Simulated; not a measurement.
# Fe(100) / 1 layer LiH / Pt(100) under bias

Wanted: I(V), the biased transmission and the potential profile of Fe(100) / 1 layer LiH / Pt(100).

Method: plane-wave DFT, PBE+D3(BJ), PAW files, collinear spin; relaxation of a short slab with its lowest layers held; PAW set soft_1, in the first sound run; inputs show where later runs differ.

## (1) Set-up

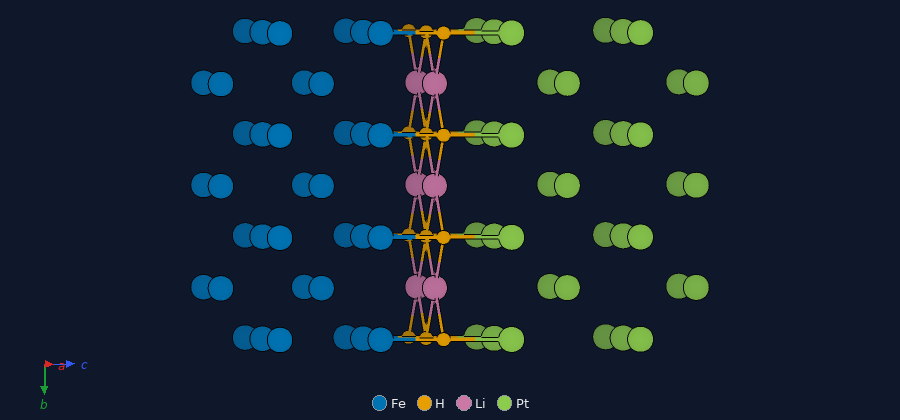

The cell as given, from the side, with the c axis across the page (iron blue, hydrogen orange, lithium pink, platinum green). 2×3×1 cells are drawn. Some periodic images of atoms are drawn too.

The cell holds 10 atoms: 4 Fe, 1 H, 1 Li and 4 Pt. Its edges and angles: a = 2.866 Å, b = 2.866 Å, c = 28.533 Å, α = 90.0°, β = 90.0°, γ = 90.0°. It derives from LiH and Fe and Pt. Vacuum lies along c.

## (2) Relaxing the junction's middle

The distances at the junction aren't known in advance. A short slab of four layers a side finds them cheaply; its lowest layers are held. D3(BJ) dispersion is added in case the barrier binds weakly; it also acts between the metal's atoms, where it tends to overbind.

t

File input.yaml:

```yaml
crystal:
  lattice:
    - [2.8665, 0.0, 0.0]
    - [0.0, 2.8665, 0.0]
    - [0.0, 0.0, 28.5332612305]
  atoms:
    - { symbol: Fe, position: [0.5, 0.5, 0.2102809052], spin: 3.0 }
    - { symbol: Fe, position: [0.0, 0.0, 0.2605117564], spin: 3.0 }
    - { symbol: Fe, position: [0.5, 0.5, 0.3107426077], spin: 3.0 }
    - { symbol: Fe, position: [0.0, 0.0, 0.3609734589], spin: 3.0 }
    - { symbol: H, position: [0.0, 0.0, 0.4237504018] }
    - { symbol: Li, position: [0.5, 0.5, 0.4237504018] }
    - { symbol: Pt, position: [0.0, 0.0, 0.491620866] }
    - { symbol: Pt, position: [0.5, 0.5, 0.5559401248] }
    - { symbol: Pt, position: [0.0, 0.0, 0.6202593835] }
    - { symbol: Pt, position: [0.5, 0.5, 0.6845786422] }
magnetization:
  spin_polarized: true
kpoints:
  mp_grid: { grid: [9, 9, 1] }
hamiltonian:
  xc: pbe
  dispersion: d3bj
  pseudopotentials: { kind: paw, paw: { folder: soft_1 } }
scf:
  occupations: { method: fermi_dirac, width: 0.1 }
relax:
  f_tol: 0.03
  max_steps: 80
  constraints: [{ sites: [0, 1] }]
output:
  write_potential: true
  write_density: true
  volumetric_format: npy
```

The run is started by

```sh
$ dft run input.yaml --threads 4 --pin off --max-ram 15360MiB --backend cpu --events-out ev --progress --plain --runs-dir out
```

Numbers of over 12 decimals in the logs are rounded to 6 here.

Output:

```text
Engine: dft, aarch64-unknown-linux-gnu
Pseudopotentials: kind: paw
Pseudopotential: Fe, paw, valence charge 16, recommended cutoff 420 eV (normal), soft_1/Fe.paw
Pseudopotential: H, paw, valence charge 1, recommended cutoff 420 eV (normal), soft_1/H.paw
Pseudopotential: Li, paw, valence charge 3, recommended cutoff 420 eV (normal), soft_1/Li.paw
Pseudopotential: Pt, paw, valence charge 18, recommended cutoff 420 eV (normal), soft_1/Pt.paw
Functional definition: PBE
  parameter kappa = 0.804
  parameter beta = 0.066725
  exchange = pbe_x(kappa = kappa, mu = beta*pi^2/3)
  correlation = pbe_c(beta = beta)
Crystal: 10 atoms, lattice volume = 234.453 Å³
Basis set: ecut = 420 eV, 4603 PW (Γ), exchange–correlation on 40×40×384 points (8 copies of the dense FFT grid, shifted against one another)
Bands: 92, of which v1, the nominal top of the filled ones, is band 70 counted from 1 (69 counted from 0)
Symmetry: 8 space group operations
Space group: P4mm (ITA 99), of the structure as read, at distance tolerance 6.2e-5 Å
Magnetic group: BNS 99.163 (UNI 823), of the structure as read, at distance tolerance 6.2e-5 Å
k-points: 15 of 81
Non-local potential: Fe, projectors of the file, l = 0: 3, l = 1: 2, l = 2: 3, l = 3: 1
Non-local potential: H, projectors of the file, l = 0: 2, l = 1: 1
Non-local potential: Li, projectors of the file, l = 0: 3, l = 1: 2, l = 2: 1
Non-local potential: Pt, projectors of the file, l = 0: 3, l = 1: 2, l = 2: 2, l = 3: 1
PAW form: soft (Blöchl's): semilocal exchange-correlation on the pseudo side does not see the compensation charge
PAW one-centre angular grid: Fe, 590 points (default); XC on 64 Gauss nodes
PAW one-centre angular grid: H, 110 points (default); XC on 64 Gauss nodes
PAW one-centre angular grid: Li, 110 points (default); XC on 96 Gauss nodes
PAW one-centre angular grid: Pt, 590 points (default); XC on 64 Gauss nodes
Initial density: superposition of atomic densities (neutral atoms: chi_scale 0, normalization atom)
Starting moments: Σ|m| = 12 μB on 4 of 10 sites
Initial wavefunctions: pseudopotential atomic-orbital guess
Functional: x = pbe(κ = 0.804, μ = 0.219515), c = pbe(β = 0.066725)
SCF iter   1: F=—  HF=-68246.124626 eV  |F-HF|=—  |Δ(HF+E_count)|=         —  Δρ=5.64e-2 (↑4.93e-2 ↓5.64e-2)  dr2=6.33e2  dr2_m=4.25e-1  M=10.039 μB ∫|m|=10.575 μB  β_m=0.30  ethr=3.10e-3  ⟨swp⟩=9.3  Hψ=12739  notcnv=0  defer=60
Mixer restart at iter 1: flushing history
preconditioner: auto → LDOS  [metal: Δε(μ)=0.015 eV  Ē_g=7.125 eV  σ=0.100 eV  W_gap=0.04  n_scr=66 (ndim 8)  ℏωp=20.9 eV  f_vac=0.417  D(μ)=8.84/eV (n_scr^D=74)]
spin=Collinear: LDOS preconditioning applied to the charge; magnetization (m = ρ↑ − ρ↓) channel mixes plain (no charge-response kernel on spin).
SCF iter   2: F=—  HF=-68241.081159 eV  |F-HF|=—  |Δ(HF+E_count)|=    5.04e0  Δρ=3.40e-2 (↑3.22e-2 ↓3.40e-2)  dr2=1.91e2  dr2_m=1.65e-1  M=10.282 μB ∫|m|=10.879 μB  β_m=0.40  ethr=3.10e-3  ⟨swp⟩=2.6  Hψ=4780  notcnv=0  defer=160
SCF iter   3: F=—  HF=-68242.698804 eV  |F-HF|=—  |Δ(HF+E_count)|=    1.62e0  Δρ=9.59e-3 (↑8.26e-3 ↓9.59e-3)  dr2=1.45e0  dr2_m=5.87e-2  M=10.615 μB ∫|m|=11.221 μB  β_m=0.39  ethr=3.10e-3  ⟨swp⟩=2.7  Hψ=4647  notcnv=0  defer=185
SCF iter   4: F=—  HF=-68242.939315 eV  |F-HF|=—  |Δ(HF+E_count)|=   2.41e-1  Δρ=6.36e-3 (↑5.20e-3 ↓6.36e-3)  dr2=9.46e-1  dr2_m=3.47e-2  M=10.634 μB ∫|m|=11.273 μB  β_m=0.64  ethr=1.04e-3  ⟨swp⟩=2.0  Hψ=3542  notcnv=0  defer=209
SCF iter   5: F=—  HF=-68243.272433 eV  |F-HF|=—  |Δ(HF+E_count)|=   3.33e-1  Δρ=2.39e-3 (↑2.39e-3 ↓2.33e-3)  dr2=1.51e-1  dr2_m=4.99e-3  M=10.510 μB ∫|m|=11.265 μB  β_m=0.60  ethr=6.76e-4  ⟨swp⟩=2.0  Hψ=3942  notcnv=0  defer=210
SCF iter   6: F=—  HF=-68243.279889 eV  |F-HF|=—  |Δ(HF+E_count)|=         —  Δρ=2.15e-3 (↑1.75e-3 ↓2.15e-3)  dr2=5.13e-2  dr2_m=7.41e-3  M=10.425 μB ∫|m|=11.200 μB  β_m=0.60  ethr=1.08e-4  ⟨swp⟩=2.0  Hψ=3843  notcnv=0  defer=200
SCF iter   7: F=—  HF=-68243.279690 eV  |F-HF|=—  |Δ(HF+E_count)|=   1.99e-4  Δρ=9.68e-4 (↑9.68e-4 ↓7.99e-4)  dr2=2.00e-3  dr2_m=1.52e-3  M=10.435 μB ∫|m|=11.215 μB  β_m=0.78  ethr=3.66e-5  ⟨swp⟩=1.5  Hψ=3017  notcnv=0  defer=200
SCF iter   8: F=—  HF=-68243.280062 eV  |F-HF|=—  |Δ(HF+E_count)|=   3.72e-4  Δρ=5.01e-4 (↑5.01e-4 ↓3.27e-4)  dr2=1.35e-3  dr2_m=1.60e-4  M=10.427 μB ∫|m|=11.216 μB  β_m=0.66  ethr=1.43e-6  ⟨swp⟩=2.4  Hψ=4816  notcnv=0  defer=200
SCF iter   9: F=—  HF=-68243.279837 eV  |F-HF|=—  |Δ(HF+E_count)|=   2.25e-4  Δρ=2.09e-4 (↑2.09e-4 ↓1.25e-4)  dr2=2.54e-4  dr2_m=1.42e-5  M=10.428 μB ∫|m|=11.219 μB  β_m=0.57  ethr=9.62e-7  ⟨swp⟩=2.1  Hψ=4340  notcnv=0  defer=200
SCF iter  10: F=—  HF=-68243.279808 eV  |F-HF|=—  |Δ(HF+E_count)|=   2.92e-5  Δρ=4.80e-5 (↑4.80e-5 ↓4.48e-5)  dr2=1.48e-5  dr2_m=3.23e-6  M=10.428 μB ∫|m|=11.220 μB  β_m=0.78  ethr=1.82e-7  ⟨swp⟩=2.5  Hψ=3982  notcnv=0  defer=200
SCF iter  11: F=—  HF=-68243.279816 eV  |F-HF|=—  |Δ(HF+E_count)|=   8.45e-6  Δρ=4.71e-5 (↑2.64e-5 ↓4.71e-5)  dr2=3.04e-5  dr2_m=1.25e-6  M=10.425 μB ∫|m|=11.221 μB  β_m=0.67  ethr=1.06e-8  ⟨swp⟩=2.6  Hψ=4493  notcnv=0  defer=200
SCF iter  12: F=-68243.279810 eV  HF=-68243.279815 eV  |F-HF|=5.30e-6  |Δ(HF+E_count)|=   7.18e-7  Δρ=1.40e-5 (↑1.40e-5 ↓1.39e-5)  dr2=5.46e-6  dr2_m=2.51e-7  M=10.426 μB ∫|m|=11.222 μB  ethr=1.06e-8  ⟨swp⟩=9.9  Hψ=21113  notcnv=0
WARN: dispersion: an atom stands within reach of a switch of its C6 between two reference coordination numbers of its element: through that C6 alone, e_disp changes by 0.025 eV or more while the distances to its neighbours run over a stretch of 0.05 Å that contains this geometry (sites counted from 0 in the run's list of atoms or, in a supercell that it derives, in that cell's: here a list of 10) — site 0 (Fe): coordination number 5.413 (about 4.92 to 5.90 with every neighbour 0.05 Å farther or nearer), switch near 5.393 between the references 9.138 (weight 0.77) and 1.648 (weight 0.23), e_disp changing by some 0.15 eV. [rest of the remark cut]
SCF 1 converged in 12 iterations: F = -68243.279810 eV  dr2 = 5.46e-6
  greatest PAW one-centre occupation: 1.001 electrons in one spin orbital (limit 2), on the Fe atom at site 0 (counted from 0), in its partial waves of l = 1
relax step   1: F+E_penalty+E_count = -68243.27981015 eV  Δ(F+E_penalty+E_count) = +0.000e0 eV  max|allowed force component| = 2.473e0 eV/Å  Δτ_max = 0.0000 Å  (12 SCF iters, dr2 threshold 2.25e-5 eV, accepted)
Initial density: handed on by an earlier stage of this run
Starting moments: Σ|m| = 12 μB on 4 of 10 sites; this step starts from the density that it was given
[...]
SCF iter   1: F=—  HF=-68243.606233 eV  |F-HF|=—  |Δ(HF+E_count)|=         —  Δρ=9.37e-4 (↑9.37e-4 ↓7.64e-4)  dr2=3.14e-3  dr2_m=1.09e-3  M=10.149 μB ∫|m|=10.703 μB  β_m=0.65  ethr=2.29e-5  ⟨swp⟩=2.3  Hψ=4989  notcnv=0  defer=210
preconditioner: auto → LDOS  [metal: Δε(μ)=0.009 eV  Ē_g=7.233 eV  σ=0.100 eV  W_gap=0.02  n_scr=18 (ndim 8)  ℏωp=20.9 eV  f_vac=0.427  D(μ)=13.69/eV (n_scr^D=148)]
spin=Collinear: LDOS preconditioning applied to the charge; magnetization (m = ρ↑ − ρ↓) channel mixes plain (no charge-response kernel on spin).
SCF iter   2: F=—  HF=-68243.605799 eV  |F-HF|=—  |Δ(HF+E_count)|=   4.33e-4  Δρ=3.08e-4 (↑2.25e-4 ↓3.08e-4)  dr2=9.24e-4  dr2_m=3.97e-5  M=10.158 μB ∫|m|=10.711 μB  β_m=0.49  ethr=2.24e-6  ⟨swp⟩=2.0  Hψ=4305  notcnv=0  defer=210
SCF iter   3: F=—  HF=-68243.605805 eV  |F-HF|=—  |Δ(HF+E_count)|=   5.74e-6  Δρ=4.11e-4 (↑4.11e-4 ↓2.48e-4)  dr2=2.30e-4  dr2_m=2.09e-4  M=10.144 μB ∫|m|=10.698 μB  β_m=0.58  ethr=6.60e-7  ⟨swp⟩=2.0  Hψ=3748  notcnv=0  defer=210
SCF iter   4: F=—  HF=-68243.605764 eV  |F-HF|=—  |Δ(HF+E_count)|=   4.13e-5  Δρ=8.24e-5 (↑7.16e-5 ↓8.24e-5)  dr2=1.60e-4  dr2_m=5.11e-6  M=10.144 μB ∫|m|=10.697 μB  β_m=0.58  ethr=1.64e-7  ⟨swp⟩=2.3  Hψ=4055  notcnv=0  defer=210
SCF iter   5: F=—  HF=-68243.605763 eV  |F-HF|=—  |Δ(HF+E_count)|=   5.25e-7  Δρ=5.02e-5 (↑5.02e-5 ↓4.41e-5)  dr2=1.30e-5  dr2_m=2.82e-6  M=10.139 μB ∫|m|=10.693 μB  β_m=0.57  ethr=1.15e-7  ⟨swp⟩=2.0  Hψ=3491  notcnv=0  defer=210
SCF iter   6: F=—  HF=-68243.605763 eV  |F-HF|=—  |Δ(HF+E_count)|=   7.10e-7  Δρ=4.04e-5 (↑4.04e-5 ↓2.65e-5)  dr2=5.43e-6  dr2_m=2.08e-6  M=10.139 μB ∫|m|=10.692 μB  β_m=0.66  ethr=9.28e-9  ⟨swp⟩=2.3  Hψ=3838  notcnv=0  defer=210
SCF iter   7: F=—  HF=-68243.605763 eV  |F-HF|=—  |Δ(HF+E_count)|=   3.44e-7  Δρ=2.76e-5 (↑2.76e-5 ↓1.23e-5)  dr2=4.72e-6  dr2_m=6.60e-7  M=10.138 μB ∫|m|=10.691 μB  β_m=0.56  ethr=3.88e-9  ⟨swp⟩=2.0  Hψ=3612  notcnv=0  defer=210
SCF iter   8: F=—  HF=-68243.605763 eV  |F-HF|=—  |Δ(HF+E_count)|=   2.83e-7  Δρ=8.91e-6 (↑8.91e-6 ↓4.68e-6)  dr2=2.09e-7  dr2_m=7.58e-8  M=10.138 μB ∫|m|=10.691 μB  β_m=0.66  ethr=3.37e-9  ⟨swp⟩=2.0  Hψ=3326  notcnv=0  defer=210
SCF iter   9: F=—  HF=-68243.605763 eV  |F-HF|=—  |Δ(HF+E_count)|=   2.81e-8  Δρ=2.75e-6 (↑2.75e-6 ↓2.27e-6)  dr2=5.94e-8  dr2_m=8.73e-9  M=10.138 μB ∫|m|=10.691 μB  β_m=0.68  ethr=1.50e-10  ⟨swp⟩=2.6  Hψ=4703  notcnv=0  defer=210
SCF iter  10: F=—  HF=-68243.605763 eV  |F-HF|=—  |Δ(HF+E_count)|=   1.69e-8  Δρ=4.16e-6 (↑2.67e-6 ↓4.16e-6)  dr2=4.09e-7  dr2_m=2.74e-9  M=10.138 μB ∫|m|=10.691 μB  β_m=0.64  ethr=4.25e-11  ⟨swp⟩=2.2  Hψ=4120  notcnv=0  defer=210
SCF iter  11: F=-68243.605763 eV  HF=-68243.605763 eV  |F-HF|=2.80e-8  |Δ(HF+E_count)|=   2.20e-9  Δρ=1.17e-6 (↑8.81e-7 ↓1.17e-6)  dr2=2.98e-8  dr2_m=1.53e-10  M=10.138 μB ∫|m|=10.691 μB  ethr=4.25e-11  ⟨swp⟩=7.3  Hψ=15789  notcnv=0
WARN: dispersion: an atom stands within reach of a switch of its C6 between two reference coordination numbers of its element: through that C6 alone, e_disp changes by 0.025 eV or more while the distances to its neighbours run over a stretch of 0.05 Å that contains this geometry (sites counted from 0 in the run's list of atoms or, in a supercell that it derives, in that cell's: here a list of 10) — site 0 (Fe): coordination number 5.336 (about 4.85 to 5.82 with every neighbour 0.05 Å farther or nearer), switch near 5.393 between the references 1.648 (weight 0.97) and 9.138 (weight 0.03), e_disp changing by some 0.15 eV. [rest of the remark cut]
SCF 10 converged in 11 iterations: F = -68243.605763 eV  dr2 = 2.98e-8
relax step  10: F+E_penalty+E_count = -68243.60576267 eV  Δ(F+E_penalty+E_count) = -1.123e-4 eV  max|allowed force component| = 7.106e-3 eV/Å  Δτ_max = 0.0109 Å  (11 SCF iters, accepted)
NSCF: frozen V_eff on 15 k-points
the band table was solved once a step of the walk had ended and its energy, with any forces and stress, was formed, with the checks that follow a solve (14608 applications of the Hamiltonian). They found nothing against the state; the energy, forces and stress were not computed again (output.eigenvalues in the input reference)
WARN: The output density's exchange-correlation potential varies sharply where the density is thin. Do not read a vacuum level from v_tot or v_xc, or from such a field of the output density. On a cell that repeats whose density bears no net charge and no dipole along the vacuum's axis use v_es (v_loc + v_h of the components); under efield.dipole_correction with no amplitude use v_es + v_field, which holds any externa [...]
SCF converged after 11 iterations
Magnetization: 10.1383 μB (75.0691 up, 64.9309 down)
Absolute magnetization: 10.6946 μB (∫|ρ↑−ρ↓|, with the PAW one-centre terms)
Spin contamination: 0.5684 ħ² per cell (⟨S²⟩ above its minimum at these occupations)
Per-site moments (μB) at R_I (Å): [(2.964841, 1.024016), (2.487684, 1.024016), (2.245290, 0.983003), (2.089457, 0.740372), (-0.0084913, 0.705672), (-0.0052552, 0.836271), (-0.015712, 0.705672), (0.017750, 1.138576), (0.026789, 1.128964), (0.012167, 1.128964)]
Free energy (F): -68243.605763 eV
Harris-Foulkes:  -68243.605763 eV  (|F-HF|=2.80e-8)
Internal energy: -68243.179201 eV  (E = F + TS)
E sigma→0 (E₀):  -68243.392482 eV
Entropy (-TS):   -0.426562 eV (-42.656 meV/atom)
Fermi energy:    7.511572 eV
--- Per-component energies (eV) ---
  E_band       = -3256.823920
  E_kinetic    = 3732.368207
  E_local      = -225043.105979  (includes V_loc(G=0)·N_el)
  E_nonlocal   = 1962.805468
  E_hartree    = 110179.038460
  E_xc         = -1384.028756
  E_vxc        = -1669.207573  (∫ρ·V_xc dr)
  E_paw        = -43493.001424  (= ΣΔE_a)
  E_vpaw       = -2597.725621  (= ΣTr[D̂ρ^β])
  E_aug_tail   = -0.000343  (compensation charges beyond the density's cutoff)
  E_ewald      = 85806.855009
  E_disp       = -4.109844  (pairwise vdW)
  E_smearing   = -0.426562  (= −TS)
  E_closure    = 0.000000  (closes the sum)
  Σ components = -68243.605763   (vs F -68243.605763, Δ=0.00e0)
--- Forces (eV/Å), atoms counted from 1 ---
  atom   1  Fe    -0.00000000     0.00000000    -0.31777042
  atom   2  Fe     0.00000000     0.00000000     0.31501251
  atom   3  Fe    -0.00000000     0.00000000     0.00710612
  atom   4  Fe    -0.00000000     0.00000000     0.00195525
  atom   5  H     -0.00000000     0.00000000    -0.00615224
  atom   6  Li     0.00000000     0.00000000     0.00275195
  atom   7  Pt     0.00000000     0.00000000     0.00116324
  atom   8  Pt    -0.00000000     0.00000000    -0.00255562
  atom   9  Pt    -0.00000000     0.00000000    -0.00104297
  atom  10  Pt    -0.00000000     0.00000000    -0.00043925
  max |Σ_I F_I| component: 2.86e-5 eV/Å
--- Band table (eV; the first three rows and the last of 30) ---
  k-point 0 ↑: bands = [... 66 lower, 6.1587, 6.3081, 6.3081, 6.3703, 6.6058, 6.6660, 6.9384, 6.9384, ... 18 higher]
  k-point 1 ↑: bands = [... 66 lower, 6.1584, 6.1822, 6.2369, 6.4439, 6.6165, 6.6873, 6.7287, 6.8558, ... 18 higher]
  k-point 2 ↑: bands = [... 66 lower, 6.2522, 6.2924, 6.3369, 6.3845, 6.4254, 6.5111, 6.6007, 6.7949, ... 18 higher]
  k-point 14 ↓: bands = [... 66 lower, 8.7840, 8.8606, 9.0157, 9.2114, 9.2825, 9.4431, 9.4678, 9.4790, ... 18 higher]
--- Relaxed structure (10 steps of the walk, 9 accepted, 0 SCFs on fresh bases) ---
  F+E_penalty+E_count = -68243.60576267 eV   max|allowed force component| = 7.106e-3 eV/Å
  atoms:
    - { symbol: Fe, position: [0.5, 0.5, 0.2102809052] }
    - { symbol: Fe, position: [0.0, 0.0, 0.260512] }
    - { symbol: Fe, position: [0.5, 0.5, 0.312981] }
    - { symbol: Fe, position: [0, 0.0, 0.356901] }
    - { symbol: H, position: [0, 0.0, 0.419805] }
    - { symbol: Li, position: [0.5, 0.5, 0.421221] }
    - { symbol: Pt, position: [0, 0.0, 0.479760] }
    - { symbol: Pt, position: [0.5, 0.5, 0.548251] }
    - { symbol: Pt, position: [0, 0.0, 0.613913] }
    - { symbol: Pt, position: [0.5, 0.5, 0.678366] }
```

Run time: 4.1 min. Hardware: 4 threads of Arm Neoverse V1, shared host; peak memory 1.1 GiB; 16 min of CPU time.

The steps of the relaxation:

```
step  energy less that of the first step (eV)  largest force component (eV/Å)
   1                                   0.0000                          2.4725
   2                                  -0.2200                          0.5896
   3                                  -0.2848                          0.4658
   4                                  -0.2425                          2.8978
   5                                  -0.3118                          0.2725
   6                                  -0.3228                          0.3772
   7                                  -0.3249                          0.0841
   8                                  -0.3254                          0.0666
   9                                  -0.3258                          0.0395
  10                                  -0.3260                          0.0071
```

Relaxation step 4 was tried and not accepted.

Forces are held to the 8 operations that the run works with; a distortion that breaks them can't arise in this run.

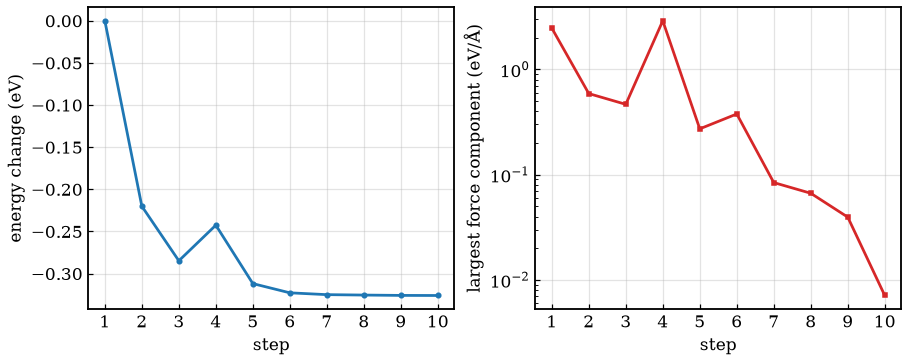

Energy and largest force along the relaxation.

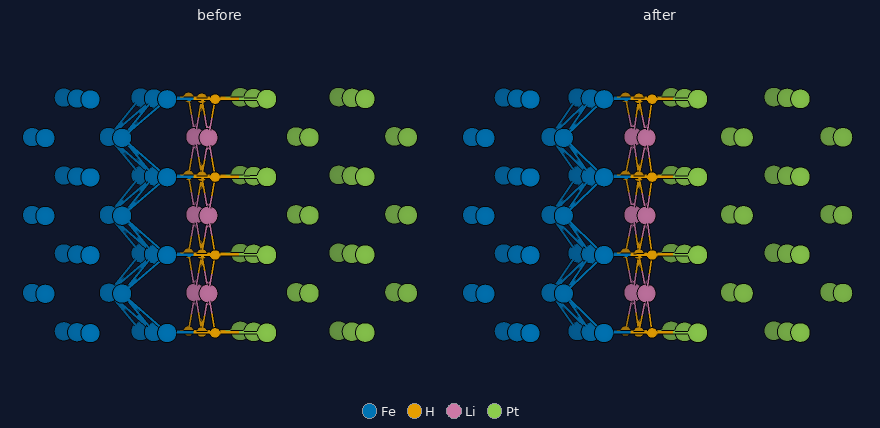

The structure before and after the relaxation, drawn at the same scale.

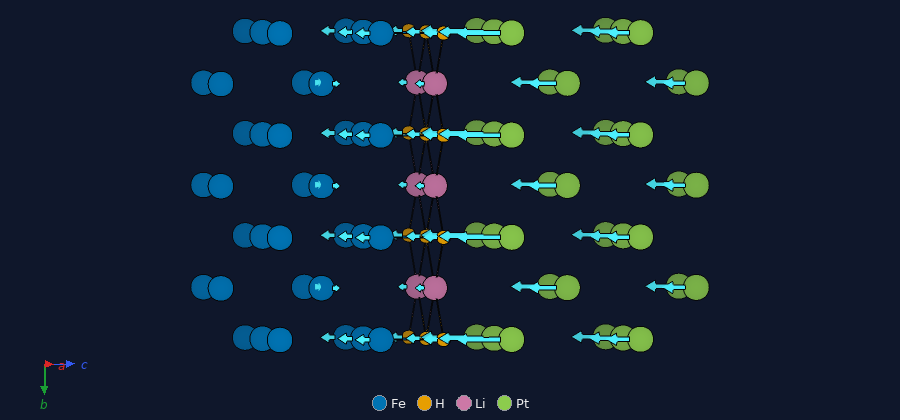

Displacements in the relaxation, exaggerated; the longest in the cell stands for 0.34 Å. 2×3×1 cells are drawn. Some periodic images of atoms are drawn too.

The atoms that moved most (Å):

```
atom     dx     dy      dz  length
 Pt7  0.000  0.000  -0.338   0.338
 Pt8  0.000  0.000  -0.219   0.219
 Pt9  0.000  0.000  -0.181   0.181
Pt10  0.000  0.000  -0.177   0.177
 Fe4  0.000  0.000  -0.116   0.116
  H5  0.000  0.000  -0.113   0.113
 Li6  0.000  0.000  -0.072   0.072
 Fe3  0.000  0.000   0.064   0.064
```

Final coordinates:

```cif
data_structure
_symmetry_space_group_name_H-M 'P 1'
_symmetry_Int_Tables_number 1
_cell_length_a 2.8665
_cell_length_b 2.8665
_cell_length_c 28.5333
_cell_angle_alpha 90.000
_cell_angle_beta 90.000
_cell_angle_gamma 90.000
_cell_volume 234.45
loop_
_atom_site_label
_atom_site_type_symbol
_atom_site_fract_x
_atom_site_fract_y
_atom_site_fract_z
_atom_site_occupancy
Fe1 Fe 0.50000 0.50000 0.21028 1
Fe2 Fe 0.00000 0.00000 0.26051 1
Fe3 Fe 0.50000 0.50000 0.31298 1
Fe4 Fe 0.00000 0.00000 0.35690 1
H5 H 0.00000 0.00000 0.41980 1
Li6 Li 0.50000 0.50000 0.42122 1
Pt7 Pt 0.00000 0.00000 0.47976 1
Pt8 Pt 0.50000 0.50000 0.54825 1
Pt9 Pt 0.00000 0.00000 0.61391 1
Pt10 Pt 0.50000 0.50000 0.67837 1
```

This step gave:

```yaml
free_energy: -68243.6058 eV
energy_at_zero_smearing: -68243.3925 eV
fermi_energy: 7.512 eV
magnetization: 10.14 μB
absolute_magnetization: 10.69 μB
```

The largest force component on a free atom ends at 0.0071 eV/Å, under the tolerance of 0.03, after 10 steps.

(Continued in part 2 of 3.)

[Logs are printed without paths, hosts, clocks, repeated set-up lines and the standing remarks that a program may print on its own settings, such as how far it seeks lower states.]

[Hosts, paths, dates, database ids (printed as entryN), source tags and the programs' standing remarks are cut or masked in the printed files.]
